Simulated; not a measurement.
Run report: Ti₄O₃, geometry relaxation (part 1 of 2)

The run: geometry relaxation of Ti₄O₃ (P1, 7 atoms in the cell). Method and program: DFT PBE, scalar-relativistic, plane waves, PAW.

The structure was made by a generator, so it may or may not be a known phase. The run did not end well. Figures and captions count atoms from 1; the log counts them from 0 in places.

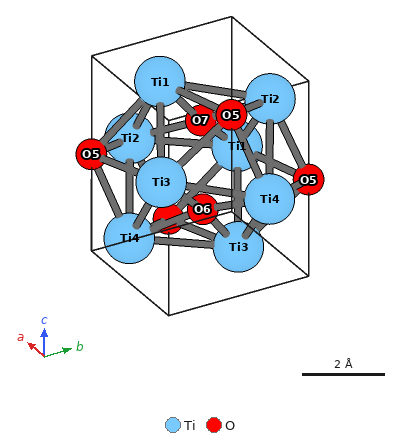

Fig. 1: The structure as given in the input (ball-and-stick view of the cell of the calculation, seen at an oblique angle; atoms are numbered from 1 in the order of the input).

**Input file**
```yaml
crystal:
  lattice:
    - [3.8783198286, 0.0142525808, -0.0355883747]
    - [0.0142525808, 3.9847080721, 0.001406589]
    - [-0.0490460228, 0.0019384869, 5.5255552574]
  atoms:
    - { symbol: Ti, position: [0.0252821359, 0.5016232775, 0.758569042] }
    - { symbol: Ti, position: [0.491371957, -0.0064060825, 0.7473603732] }
    - { symbol: Ti, position: [0.0064114904, 0.5010598173, 0.249209898] }
    - { symbol: Ti, position: [0.4952530694, -0.0083856243, 0.2335964129] }
    - { symbol: O, position: [0.9959420218, -0.0033767633, 0.4977114192] }
    - { symbol: O, position: [0.4900551593, 0.5135971808, 0.2789657635] }
    - { symbol: O, position: [0.4956841661, 0.5018881946, 0.7345870913] }
basis:
  ecutwfc: 420
kpoints:
  mp_grid: { grid: [6, 6, 4] }
hamiltonian:
  xc: pbe
scf:
  occupations: { method: gaussian, width: 0.2 }
  lower_state_search: "off"
output:
  forces: true
  stress: true
  eigenvalues: true
relax:
  adjacent_minimum: "off"
  f_tol: 0.025
  max_steps: 60
  cell: { stress_tol: 0.25 }
```

Hardware: 1 thread of Intel Xeon (Granite Rapids), 128 GiB of memory available, shared host.

Launch command:
```bash
dft run input.yaml --threads 1 --pin off --max-ram 2560MiB --backend cpu --events-out ev --progress --plain --runs-dir out
```

**The program's output**
```
Engine: dft, x86_64-unknown-linux-gnu
Pseudopotentials: kind: paw
Pseudopotential: Ti, paw, valence charge 12, recommended cutoff 420 eV (normal), Ti.paw
Pseudopotential: O, paw, valence charge 6, recommended cutoff 420 eV (normal), O.paw
Functional definition: PBE
  parameter kappa = 0.804
  parameter beta = 0.06672455060314922
  exchange = pbe_x(kappa = kappa, mu = beta*pi^2/3)
  correlation = pbe_c(beta = beta)
Crystal: 7 atoms, lattice volume = 85.384 Å³
Basis set: ecut = 420 eV, 1683 PW (Γ), exchange–correlation on 54×54×80 points (8 copies of the dense FFT grid, shifted against one another)
Bands: 40, of which v1, the nominal top of the filled ones, is band 33 counted from 1 (32 counted from 0)
Symmetry: 1 space group operations
Space group: P1 (ITA 1), of the structure as read, at distance tolerance 4.4e-5 Å
k-points: 76 of 144 (time reversal used)
Non-local potential: Ti, projectors of the file, l = 0: 3, l = 1: 2, l = 2: 3, l = 3: 1
Non-local potential: O, projectors of the file, l = 0: 2, l = 1: 2, l = 2: 1
PAW form: soft (Blöchl's): semilocal exchange-correlation on the pseudo side does not see the compensation charge
PAW one-centre angular grid: Ti, 590 points (default); XC on 64 Gauss nodes
PAW one-centre angular grid: O, 110 points (default); XC on 64 Gauss nodes
Initial density: superposition of atomic densities (neutral atoms: chi_scale 0, normalization atom), corrected by the library's trained network
Initial wavefunctions: pseudopotential atomic-orbital guess
Functional: x = pbe(κ = 0.804, μ = 0.2195149727645171), c = pbe(β = 0.06672455060314922)
SCF iter   1: F=—  HF=-11704.230833 eV  |F-HF|=—  |Δ(HF+E_count)|=         —  Δρ=1.53e-2  dr2=1.72e-1  ethr=1.77e-3  ⟨swp⟩=4.1  Hψ=11328  notcnv=0
preconditioner: auto → Kerker (q_TF=auto, 2.614 Å⁻¹)  [metal: Δε(μ)=0.009 eV  Ē_g=8.284 eV  σ=0.200 eV  W_gap=0.03  n_scr=28 (ndim 8)  ℏωp=23.4 eV  f_vac=0.000  D(μ)=6.67/eV (n_scr^D=80)]
SCF iter   2: F=—  HF=-11704.197258 eV  |F-HF|=—  |Δ(HF+E_count)|=   3.36e-2  Δρ=7.55e-3  dr2=5.12e-2  ethr=2.60e-4  ⟨swp⟩=1.3  Hψ=3679  notcnv=0
SCF iter   3: F=—  HF=-11704.186154 eV  |F-HF|=—  |Δ(HF+E_count)|=   1.11e-2  Δρ=2.05e-3  dr2=7.64e-3  ethr=7.76e-5  ⟨swp⟩=2.5  Hψ=4896  notcnv=0
SCF iter   4: F=—  HF=-11704.184324 eV  |F-HF|=—  |Δ(HF+E_count)|=   1.83e-3  Δρ=7.83e-4  dr2=8.18e-4  ethr=1.16e-5  ⟨swp⟩=2.0  Hψ=4018  notcnv=0
SCF iter   5: F=—  HF=-11704.184121 eV  |F-HF|=—  |Δ(HF+E_count)|=   2.03e-4  Δρ=2.60e-4  dr2=7.20e-5  ethr=1.24e-6  ⟨swp⟩=2.0  Hψ=4102  notcnv=0
SCF iter   6: F=—  HF=-11704.184591 eV  |F-HF|=—  |Δ(HF+E_count)|=   4.70e-4  Δρ=9.51e-5  dr2=6.07e-6  ethr=1.09e-7  ⟨swp⟩=2.0  Hψ=5263  notcnv=0
SCF iter   7: F=—  HF=-11704.184591 eV  |F-HF|=—  |Δ(HF+E_count)|=   4.30e-7  Δρ=3.27e-5  dr2=8.86e-7  ethr=9.19e-9  ⟨swp⟩=2.1  Hψ=4367  notcnv=0
SCF iter   8: F=-11704.184591 eV  HF=-11704.184591 eV  |F-HF|=5.15e-8  |Δ(HF+E_count)|=   8.71e-9  Δρ=9.11e-6  dr2=8.49e-8  ethr=1.52e-10  ⟨swp⟩=6.2  Hψ=12695  notcnv=0
SCF 1 converged in 8 iterations: F = -11704.184591 eV  dr2 = 8.49e-8
  greatest PAW one-centre occupation: 0.999 electrons in one spin orbital (limit 2), on the Ti atom at site 2 (counted from 0), in its partial waves of l = 0
relax step   1: F+E_penalty+E_count = -11704.18459089 eV  Δ(F+E_penalty+E_count) = +0.000e0 eV  max|allowed force component| = 2.824e0 eV/Å  Δτ_max = 0.0000 Å  P = +4.983 GPa  Ω = 85.384 Å³  (8 SCF iters, dr2 threshold 1.00e-7 eV, accepted)
Crystal: 7 atoms, lattice volume = 85.747 Å³
Initial density: handed on by an earlier stage of this run
Initial wavefunctions: those handed on with the density
iter 1 solved again at ethr=2.67e-4 eV; its pass at ethr=3.10e-3 eV (dr2=1.76e-1 eV) is discarded
SCF iter   1: F=—  HF=-11704.462845 eV  |F-HF|=—  |Δ(HF+E_count)|=         —  Δρ=1.23e-2  dr2=1.75e-1  ethr=2.67e-4  ⟨swp⟩=1.0  Hψ=15188  notcnv=0
preconditioner: auto → Kerker (q_TF=auto, 2.612 Å⁻¹)  [metal: Δε(μ)=0.007 eV  Ē_g=8.073 eV  σ=0.200 eV  W_gap=0.02  n_scr=28 (ndim 8)  ℏωp=23.4 eV  f_vac=0.000  D(μ)=6.44/eV (n_scr^D=68)]
SCF iter   2: F=—  HF=-11704.437680 eV  |F-HF|=—  |Δ(HF+E_count)|=   2.52e-2  Δρ=6.59e-3  dr2=6.50e-2  ethr=2.65e-4  ⟨swp⟩=1.0  Hψ=3040  notcnv=0
SCF iter   3: F=—  HF=-11704.422421 eV  |F-HF|=—  |Δ(HF+E_count)|=   1.53e-2  Δρ=1.44e-3  dr2=3.40e-3  ethr=9.84e-5  ⟨swp⟩=2.0  Hψ=4107  notcnv=0
SCF iter   4: F=—  HF=-11704.421582 eV  |F-HF|=—  |Δ(HF+E_count)|=   8.39e-4  Δρ=5.74e-4  dr2=3.80e-4  ethr=5.15e-6  ⟨swp⟩=2.0  Hψ=4321  notcnv=0
SCF iter   5: F=—  HF=-11704.422421 eV  |F-HF|=—  |Δ(HF+E_count)|=   8.39e-4  Δρ=1.86e-4  dr2=3.39e-5  ethr=5.76e-7  ⟨swp⟩=2.0  Hψ=4160  notcnv=0
SCF iter   6: F=—  HF=-11704.422420 eV  |F-HF|=—  |Δ(HF+E_count)|=   8.73e-7  Δρ=5.50e-5  dr2=2.99e-6  ethr=5.13e-8  ⟨swp⟩=2.5  Hψ=4893  notcnv=0
SCF iter   7: F=-11704.422420 eV  HF=-11704.422420 eV  |F-HF|=6.85e-8  |Δ(HF+E_count)|=   2.10e-8  Δρ=1.75e-5  dr2=2.20e-7  ethr=1.06e-9  ⟨swp⟩=8.5  Hψ=13988  notcnv=0
SCF 2 converged in 7 iterations: F = -11704.422420 eV  dr2 = 2.20e-7
relax step   2: F+E_penalty+E_count = -11704.42241964 eV  Δ(F+E_penalty+E_count) = -2.378e-1 eV  max|allowed force component| = 1.451e0 eV/Å  Δτ_max = 0.0784 Å  P = +2.091 GPa  Ω = 85.747 Å³  energy of the carried Pulay correction = -9.849e-4 eV  (7 SCF iters, dr2 threshold 7.00e-7 eV, accepted)
Crystal: 7 atoms, lattice volume = 85.448 Å³
Basis set: ecut = 420 eV, 1671 PW (Γ), exchange–correlation on 54×54×80 points (8 copies of the dense FFT grid, shifted against one another)
iter 1 solved again at ethr=1.69e-4 eV; its pass at ethr=3.10e-3 eV (dr2=1.11e-1 eV) is discarded
SCF iter   1: F=—  HF=-11704.655720 eV  |F-HF|=—  |Δ(HF+E_count)|=         —  Δρ=1.76e-2  dr2=1.12e-1  ethr=1.69e-4  ⟨swp⟩=1.2  Hψ=18048  notcnv=0
preconditioner: auto → Kerker (q_TF=auto, 2.613 Å⁻¹)  [metal: Δε(μ)=0.005 eV  Ē_g=8.066 eV  σ=0.200 eV  W_gap=0.01  n_scr=26 (ndim 8)  ℏωp=23.4 eV  f_vac=0.000  D(μ)=6.22/eV (n_scr^D=68)]
SCF iter   2: F=—  HF=-11704.655447 eV  |F-HF|=—  |Δ(HF+E_count)|=   2.72e-4  Δρ=9.40e-3  dr2=3.12e-2  ethr=1.69e-4  ⟨swp⟩=1.0  Hψ=3040  notcnv=0
SCF iter   3: F=—  HF=-11704.658678 eV  |F-HF|=—  |Δ(HF+E_count)|=   3.23e-3  Δρ=1.39e-3  dr2=1.52e-3  ethr=4.73e-5  ⟨swp⟩=2.4  Hψ=4739  notcnv=0
SCF iter   4: F=—  HF=-11704.658721 eV  |F-HF|=—  |Δ(HF+E_count)|=   4.31e-5  Δρ=4.45e-4  dr2=1.77e-4  ethr=2.30e-6  ⟨swp⟩=2.0  Hψ=4111  notcnv=0
SCF iter   5: F=—  HF=-11704.658872 eV  |F-HF|=—  |Δ(HF+E_count)|=   1.51e-4  Δρ=1.32e-4  dr2=1.97e-5  ethr=2.68e-7  ⟨swp⟩=2.0  Hψ=4351  notcnv=0
SCF iter   6: F=—  HF=-11704.658871 eV  |F-HF|=—  |Δ(HF+E_count)|=   1.68e-6  Δρ=4.02e-5  dr2=2.01e-6  ethr=2.99e-8  ⟨swp⟩=2.4  Hψ=4812  notcnv=0
SCF iter   7: F=-11704.658870 eV  HF=-11704.658870 eV  |F-HF|=1.26e-7  |Δ(HF+E_count)|=   1.18e-7  Δρ=1.69e-5  dr2=2.55e-7  ethr=1.06e-9  ⟨swp⟩=7.9  Hψ=14642  notcnv=0
SCF 3 converged in 7 iterations: F = -11704.658870 eV  dr2 = 2.55e-7
relax step   3: F+E_penalty+E_count = -11704.65887035 eV  Δ(F+E_penalty+E_count) = -2.365e-1 eV  max|allowed force component| = 2.471e-1 eV/Å  Δτ_max = 0.1158 Å  P = -0.502 GPa  Ω = 85.448 Å³  energy of the carried Pulay correction = -1.751e-4 eV  (7 SCF iters, dr2 threshold 7.00e-7 eV, accepted)
Crystal: 7 atoms, lattice volume = 84.502 Å³
Basis set: ecut = 420 eV, 1645 PW (Γ), exchange–correlation on 54×54×80 points (8 copies of the dense FFT grid, shifted against one another)
iter 1 solved again at ethr=2.60e-4 eV; its pass at ethr=3.10e-3 eV (dr2=1.71e-1 eV) is discarded
SCF iter   1: F=—  HF=-11704.921047 eV  |F-HF|=—  |Δ(HF+E_count)|=         —  Δρ=1.84e-2  dr2=1.71e-1  ethr=2.60e-4  ⟨swp⟩=1.1  Hψ=19024  notcnv=0
preconditioner: auto → Kerker (q_TF=auto, 2.618 Å⁻¹)  [metal: Δε(μ)=0.002 eV  Ē_g=8.117 eV  σ=0.200 eV  W_gap=0.00  n_scr=26 (ndim 8)  ℏωp=23.6 eV  f_vac=0.000  D(μ)=5.81/eV (n_scr^D=54)]
SCF iter   2: F=—  HF=-11704.911594 eV  |F-HF|=—  |Δ(HF+E_count)|=   9.45e-3  Δρ=9.86e-3  dr2=5.24e-2  ethr=2.60e-4  ⟨swp⟩=1.0  Hψ=3040  notcnv=0
SCF iter   3: F=—  HF=-11704.909531 eV  |F-HF|=—  |Δ(HF+E_count)|=   2.06e-3  Δρ=1.48e-3  dr2=3.04e-3  ethr=7.94e-5  ⟨swp⟩=2.5  Hψ=4671  notcnv=0
SCF iter   4: F=—  HF=-11704.909098 eV  |F-HF|=—  |Δ(HF+E_count)|=   4.33e-4  Δρ=5.50e-4  dr2=3.91e-4  ethr=4.60e-6  ⟨swp⟩=2.3  Hψ=4461  notcnv=0
SCF iter   5: F=—  HF=-11704.909637 eV  |F-HF|=—  |Δ(HF+E_count)|=   5.39e-4  Δρ=2.00e-4  dr2=5.04e-5  ethr=5.92e-7  ⟨swp⟩=2.0  Hψ=4140  notcnv=0
SCF iter   6: F=—  HF=-11704.909630 eV  |F-HF|=—  |Δ(HF+E_count)|=   6.56e-6  Δρ=6.23e-5  dr2=4.09e-6  ethr=7.63e-8  ⟨swp⟩=2.0  Hψ=4340  notcnv=0
SCF iter   7: F=-11704.909630 eV  HF=-11704.909630 eV  |F-HF|=1.99e-7  |Δ(HF+E_count)|=   2.13e-7  Δρ=2.33e-5  dr2=4.27e-7  ethr=1.06e-9  ⟨swp⟩=9.0  Hψ=15318  notcnv=0
SCF 4 converged in 7 iterations: F = -11704.909630 eV  dr2 = 4.27e-7
  greatest PAW one-centre occupation: 0.999 electrons in one spin orbital (limit 2), on the Ti atom at site 1 (counted from 0), in its partial waves of l = 0
relax step   4: F+E_penalty+E_count = -11704.90962979 eV  Δ(F+E_penalty+E_count) = -2.508e-1 eV  max|allowed force component| = 1.047e0 eV/Å  Δτ_max = 0.1287 Å  P = -1.240 GPa  Ω = 84.502 Å³  energy of the carried Pulay correction = +2.410e-3 eV  (7 SCF iters, dr2 threshold 7.00e-7 eV, accepted)
Crystal: 7 atoms, lattice volume = 82.675 Å³
Basis set: ecut = 420 eV, 1635 PW (Γ), exchange–correlation on 54×54×80 points (8 copies of the dense FFT grid, shifted against one another)
iter 1 solved again at ethr=5.55e-4 eV; its pass at ethr=3.10e-3 eV (dr2=3.66e-1 eV) is discarded
SCF iter   1: F=—  HF=-11705.256848 eV  |F-HF|=—  |Δ(HF+E_count)|=         —  Δρ=2.10e-2  dr2=3.68e-1  ethr=5.55e-4  ⟨swp⟩=1.0  Hψ=18759  notcnv=0
preconditioner: auto → Kerker (q_TF=auto, 2.628 Å⁻¹)  [metal: Δε(μ)=0.011 eV  Ē_g=8.159 eV  σ=0.200 eV  W_gap=0.03  n_scr=26 (ndim 8)  ℏωp=23.8 eV  f_vac=0.000  D(μ)=5.33/eV (n_scr^D=50)]
SCF iter   2: F=—  HF=-11705.222105 eV  |F-HF|=—  |Δ(HF+E_count)|=   3.47e-2  Δρ=1.07e-2  dr2=1.10e-1  ethr=5.55e-4  ⟨swp⟩=1.0  Hψ=3041  notcnv=0
SCF iter   3: F=—  HF=-11705.207413 eV  |F-HF|=—  |Δ(HF+E_count)|=   1.47e-2  Δρ=1.94e-3  dr2=7.85e-3  ethr=1.67e-4  ⟨swp⟩=2.2  Hψ=4215  notcnv=0
SCF iter   4: F=—  HF=-11705.205893 eV  |F-HF|=—  |Δ(HF+E_count)|=   1.52e-3  Δρ=6.51e-4  dr2=5.91e-4  ethr=1.19e-5  ⟨swp⟩=2.2  Hψ=4643  notcnv=0
SCF iter   5: F=—  HF=-11705.206235 eV  |F-HF|=—  |Δ(HF+E_count)|=   3.42e-4  Δρ=2.13e-4  dr2=4.94e-5  ethr=8.96e-7  ⟨swp⟩=2.0  Hψ=4411  notcnv=0
SCF iter   6: F=—  HF=-11705.206233 eV  |F-HF|=—  |Δ(HF+E_count)|=   2.10e-6  Δρ=7.41e-5  dr2=4.02e-6  ethr=7.49e-8  ⟨swp⟩=2.3  Hψ=5483  notcnv=0
SCF iter   7: F=-11705.206232 eV  HF=-11705.206233 eV  |F-HF|=4.82e-7  |Δ(HF+E_count)|=   2.02e-7  Δρ=2.59e-5  dr2=6.89e-7  ethr=1.06e-9  ⟨swp⟩=10.2  Hψ=16037  notcnv=0
SCF 5 converged in 7 iterations: F = -11705.206232 eV  dr2 = 6.89e-7
relax step   5: F+E_penalty+E_count = -11705.20623229 eV  Δ(F+E_penalty+E_count) = -2.966e-1 eV  max|allowed force component| = 1.308e0 eV/Å  Δτ_max = 0.1308 Å  P = -1.302 GPa  Ω = 82.675 Å³  energy of the carried Pulay correction = +7.481e-3 eV  (7 SCF iters, dr2 threshold 7.00e-7 eV, accepted)
Crystal: 7 atoms, lattice volume = 79.736 Å³
Basis set: ecut = 420 eV, 1565 PW (Γ), exchange–correlation on 54×54×80 points (8 copies of the dense FFT grid, shifted against one another)
iter 1 solved again at ethr=2.49e-3 eV; its pass at ethr=3.10e-3 eV (dr2=1.64e0 eV) is discarded
SCF iter   1: F=—  HF=-11706.031094 eV  |F-HF|=—  |Δ(HF+E_count)|=         —  Δρ=3.25e-2  dr2=1.64e0  ethr=2.49e-3  ⟨swp⟩=1.0  Hψ=19519  notcnv=0
preconditioner: auto → Kerker (q_TF=auto, 2.644 Å⁻¹)  [metal: Δε(μ)=0.015 eV  Ē_g=8.313 eV  σ=0.200 eV  W_gap=0.04  n_scr=26 (ndim 8)  ℏωp=24.2 eV  f_vac=0.000  D(μ)=4.04/eV (n_scr^D=38)]
SCF iter   2: F=—  HF=-11705.835267 eV  |F-HF|=—  |Δ(HF+E_count)|=   1.96e-1  Δρ=1.72e-2  dr2=6.10e-1  ethr=2.49e-3  ⟨swp⟩=1.7  Hψ=3170  notcnv=0
SCF iter   3: F=—  HF=-11705.705273 eV  |F-HF|=—  |Δ(HF+E_count)|=   1.30e-1  Δρ=4.01e-3  dr2=4.96e-2  ethr=9.25e-4  ⟨swp⟩=2.0  Hψ=4617  notcnv=0  defer=16
SCF iter   4: F=—  HF=-11705.693813 eV  |F-HF|=—  |Δ(HF+E_count)|=   1.15e-2  Δρ=1.73e-3  dr2=3.39e-3  ethr=7.51e-5  ⟨swp⟩=2.0  Hψ=4500  notcnv=0  defer=17
SCF iter   5: F=—  HF=-11705.693319 eV  |F-HF|=—  |Δ(HF+E_count)|=   4.94e-4  Δρ=6.34e-4  dr2=4.17e-4  ethr=5.13e-6  ⟨swp⟩=2.0  Hψ=4779  notcnv=0  defer=17
SCF iter   6: F=—  HF=-11705.693651 eV  |F-HF|=—  |Δ(HF+E_count)|=   3.33e-4  Δρ=1.97e-4  dr2=2.87e-5  ethr=6.31e-7  ⟨swp⟩=2.0  Hψ=5405  notcnv=0  defer=17
SCF iter   7: F=—  HF=-11705.693655 eV  |F-HF|=—  |Δ(HF+E_count)|=   3.11e-6  Δρ=5.51e-5  dr2=3.18e-6  ethr=4.34e-8  ⟨swp⟩=2.0  Hψ=4441  notcnv=0  defer=17
SCF iter   8: F=-11705.693655 eV  HF=-11705.693655 eV  |F-HF|=5.17e-8  |Δ(HF+E_count)|=   1.99e-7  Δρ=1.34e-5  dr2=1.40e-7  ethr=1.06e-9  ⟨swp⟩=10.2  Hψ=15152  notcnv=0
SCF 6 converged in 8 iterations: F = -11705.693655 eV  dr2 = 1.40e-7
relax step   6: F+E_penalty+E_count = -11705.69365475 eV  Δ(F+E_penalty+E_count) = -4.874e-1 eV  max|allowed force component| = 1.728e0 eV/Å  Δτ_max = 0.1747 Å  P = +1.978 GPa  Ω = 79.736 Å³  energy of the carried Pulay correction = +1.588e-2 eV  (8 SCF iters, dr2 threshold 7.00e-7 eV, accepted)
Crystal: 7 atoms, lattice volume = 80.240 Å³
Basis set: ecut = 420 eV, 1563 PW (Γ), exchange–correlation on 54×54×80 points (8 copies of the dense FFT grid, shifted against one another)
iter 1 solved again at ethr=8.57e-4 eV; its pass at ethr=3.10e-3 eV (dr2=5.66e-1 eV) is discarded
SCF iter   1: F=—  HF=-11706.263414 eV  |F-HF|=—  |Δ(HF+E_count)|=         —  Δρ=1.98e-2  dr2=5.70e-1  ethr=8.57e-4  ⟨swp⟩=1.0  Hψ=17850  notcnv=0
preconditioner: auto → Kerker (q_TF=auto, 2.641 Å⁻¹)  [metal: Δε(μ)=0.006 eV  Ē_g=8.445 eV  σ=0.200 eV  W_gap=0.02  n_scr=26 (ndim 8)  ℏωp=24.2 eV  f_vac=0.000  D(μ)=3.47/eV (n_scr^D=26)]
SCF iter   2: F=—  HF=-11706.178889 eV  |F-HF|=—  |Δ(HF+E_count)|=   8.45e-2  Δρ=1.17e-2  dr2=2.64e-1  ethr=8.57e-4  ⟨swp⟩=1.0  Hψ=3040  notcnv=0
SCF iter   3: F=—  HF=-11706.110311 eV  |F-HF|=—  |Δ(HF+E_count)|=   6.86e-2  Δρ=2.39e-3  dr2=1.12e-2  ethr=4.00e-4  ⟨swp⟩=2.0  Hψ=4498  notcnv=0
SCF iter   4: F=—  HF=-11706.108219 eV  |F-HF|=—  |Δ(HF+E_count)|=   2.09e-3  Δρ=8.84e-4  dr2=1.25e-3  ethr=1.69e-5  ⟨swp⟩=2.0  Hψ=4636  notcnv=0  defer=1
SCF iter   5: F=—  HF=-11706.108110 eV  |F-HF|=—  |Δ(HF+E_count)|=   1.09e-4  Δρ=3.55e-4  dr2=1.06e-4  ethr=1.89e-6  ⟨swp⟩=2.1  Hψ=4636  notcnv=0  defer=1
SCF iter   6: F=—  HF=-11706.108490 eV  |F-HF|=—  |Δ(HF+E_count)|=   3.80e-4  Δρ=1.07e-4  dr2=9.20e-6  ethr=1.60e-7  ⟨swp⟩=2.1  Hψ=5490  notcnv=0  defer=1
SCF iter   7: F=—  HF=-11706.108491 eV  |F-HF|=—  |Δ(HF+E_count)|=   1.06e-6  Δρ=3.40e-5  dr2=8.74e-7  ethr=1.39e-8  ⟨swp⟩=2.0  Hψ=4806  notcnv=0  defer=1
SCF iter   8: F=-11706.108491 eV  HF=-11706.108491 eV  |F-HF|=4.08e-8  |Δ(HF+E_count)|=   4.78e-8  Δρ=1.17e-5  dr2=9.32e-8  ethr=1.06e-9  ⟨swp⟩=9.6  Hψ=14967  notcnv=0
SCF 7 converged in 8 iterations: F = -11706.108491 eV  dr2 = 9.32e-8
relax step   7: F+E_penalty+E_count = -11706.10849131 eV  Δ(F+E_penalty+E_count) = -4.148e-1 eV  max|allowed force component| = 1.095e0 eV/Å  Δτ_max = 0.2000 Å  P = +1.061 GPa  Ω = 80.240 Å³  energy of the carried Pulay correction = +1.442e-2 eV  (8 SCF iters, dr2 threshold 7.00e-7 eV, accepted)
Crystal: 7 atoms, lattice volume = 80.253 Å³
Basis set: ecut = 420 eV, 1575 PW (Γ), exchange–correlation on 54×54×80 points (8 copies of the dense FFT grid, shifted against one another)
iter 1 solved again at ethr=1.19e-3 eV; its pass at ethr=3.10e-3 eV (dr2=7.85e-1 eV) is discarded
```

Run time: the PBE cell relaxation behind this (7 atoms in its input) was stopped at its time limit after 2.1 min of wall time on one thread of Intel Xeon 6975P-C (Granite Rapids). The machine was shared with other jobs. The program was a development build.
